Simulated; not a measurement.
# Neighbours in BiSb, shell by shell

BiSb (space group I4/mmm, No. 139), a = 4.457 Å and c = 6.275 Å. This is the relaxed structure, by PBEsol.

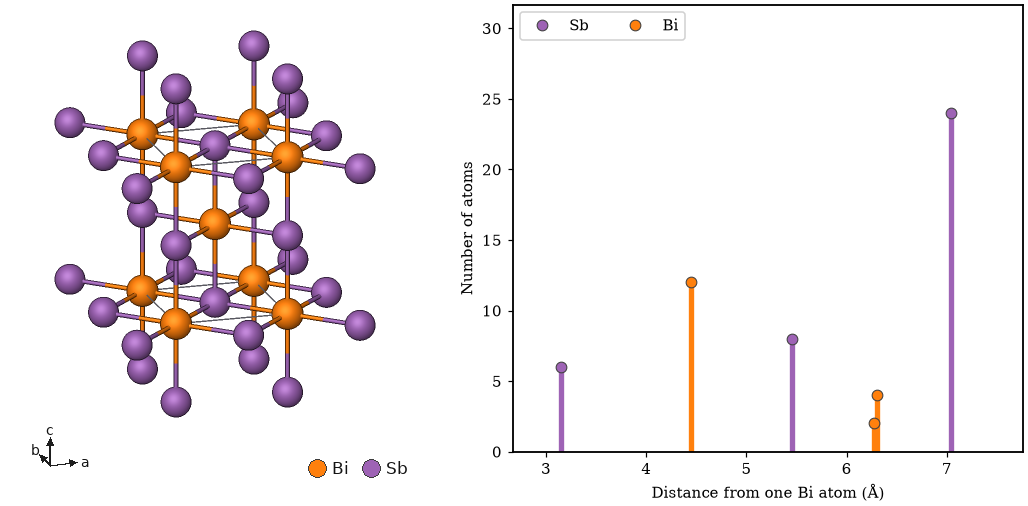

Counting outward from one Bi, the atoms come in shells: 6 Sb at 3.15 Å, 12 Bi at 4.45 Å, 8 Sb at 5.45 Å and 2 Bi at 6.27 Å. A pair distribution function has its peaks at these distances, each broadened by the atoms' motion. The nearest other Bi atoms lie 4.45 Å away, 1.41 times as far as the first shell.

```
distance (Å)  element  atoms
       3.147       Sb      6
       4.450       Bi     12
       5.450       Sb      8
       6.275       Bi      2
       6.303       Bi      4
       7.036       Sb     24
```

The structure was constructed for the calculation and doesn't come from an experiment.

The run (cell relaxation, PBEsol, BiSb, 8 atoms, k-mesh 4×8×6, cutoff 420 eV) took 3.6 min on 4 threads of Arm Neoverse N1, shared host.
